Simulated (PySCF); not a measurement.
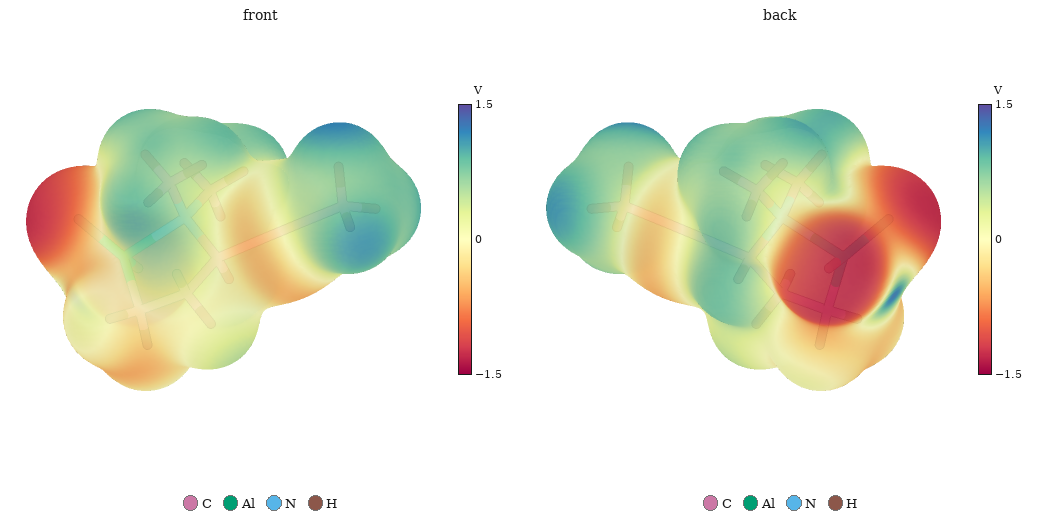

The picture shows: C8H16AlN (SMILES CC#C[C@H]1C[CH2][AlH2-][N+]1(C)C). The electrostatic potential painted on the density surface at 0.002 e/bohr³, seen from the front and from behind; the colour scale runs from red (negative) to blue (positive).

Geometry: PBE0-D3(BJ)/def2-SVP.

These are results of PBE0/pcSseg-1, SCF density, gas phase, non-relativistic in PySCF, not measurements.

```xyz
26

C     4.5518    0.0417    0.6613
C     3.1957    0.1215    0.1447
C     2.0667    0.1924   -0.2924
C     0.7102    0.2698   -0.8324
C     0.5345   -0.4502   -2.1792
C    -0.9187   -0.3578   -2.6593
Al   -2.0540   -0.1506   -1.0221
N    -0.3219   -0.2128    0.1392
C    -0.3986    0.6664    1.3100
C    -0.0803   -1.5981    0.5640
H     4.9079    1.0260    1.0030
H     4.6099   -0.6524    1.5141
H     5.2477   -0.3198   -0.1115
H     0.4636    1.3348   -0.9964
H     0.8519   -1.4986   -2.0568
H     1.2618   -0.0067   -2.8797
H    -1.0476    0.5331   -3.2982
H    -1.1713   -1.2245   -3.2902
H    -2.9246   -1.3751   -0.4508
H    -2.6000    1.3348   -0.7240
H    -0.6103    1.6932    0.9842
H     0.5468    0.6477    1.8781
H    -1.2201    0.3347    1.9598
H     0.8976   -1.6885    1.0652
H    -0.1052   -2.2711   -0.3022
H    -0.8808   -1.9031    1.2499
```

### Where is the surface potential most negative and most positive?

The most negative region (about −1.3 V, or −30 kcal/mol for a unit charge) lies over H19 and H20, the most positive (about +1.2 V, or +28 kcal/mol for a unit charge) over Al7, H11 and H12.

Time and hardware: the PBE0/pcSseg-1 NMR shielding run behind this (26 atoms in its input) took 2.4 min on one thread of Arm Neoverse N1, with a peak memory of 1.3 GiB. The host was shared, so the time is rough.
